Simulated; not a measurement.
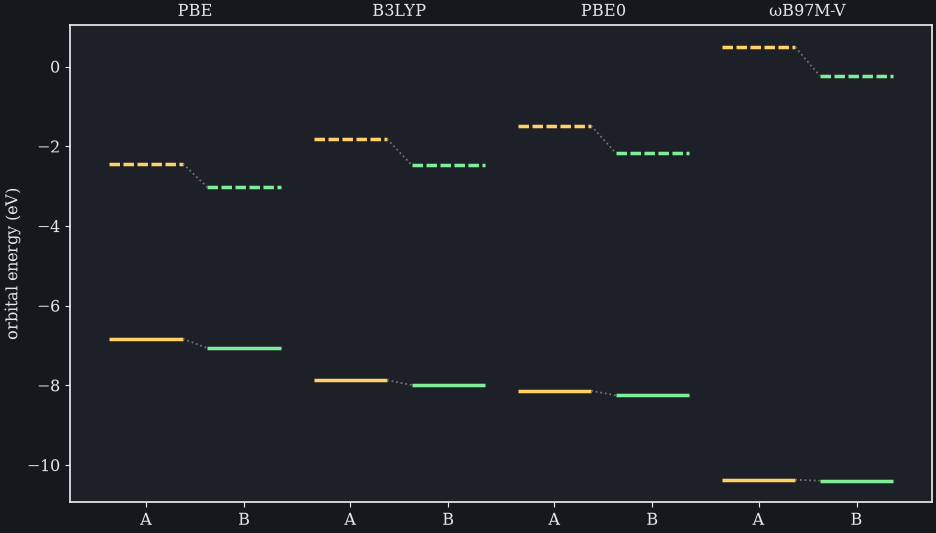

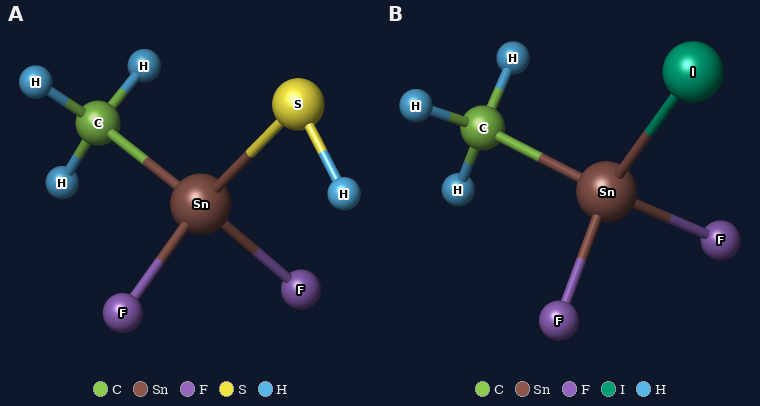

One change: A, CH₄F₂SSn (SMILES [CH3][Sn]([F])([F])[SH]), becomes B, CH₃F₂ISn (SMILES [CH3][Sn]([F])([F])[I]). SH on Sn is replaced by I. HOMO (solid) and LUMO (dashed) computed in def2-TZVPP at PBE0-D4/def2-TZVP geometries, both minima by their frequencies, gas phase. Empty levels above zero depend strongly on the basis.

### What does the change do to HOMO and LUMO?

PBE: the HOMO falls by 0.23 eV, the LUMO falls by 0.60 eV, and the separation goes from 4.40 to 4.03 eV. B3LYP: the HOMO falls by 0.12 eV, the LUMO falls by 0.65 eV, and the separation goes from 6.05 to 5.53 eV. PBE0: the HOMO falls by 0.12 eV, the LUMO falls by 0.68 eV, and the separation goes from 6.65 to 6.09 eV. ωB97M-V: the HOMO falls by 0.02 eV, the LUMO falls by 0.72 eV, and the separation goes from 10.86 to 10.16 eV.

### Do the functionals agree on the effect?

They agree on the direction for both levels; the HOMO shift lies between −0.23 and −0.02 eV and the LUMO shift between −0.72 and −0.60 eV, while the separations themselves differ by up to 6.5 eV between functionals.

Caveats: core potentials past krypton; spin-orbit coupling is left out, and with Sn and I it can shift these values.
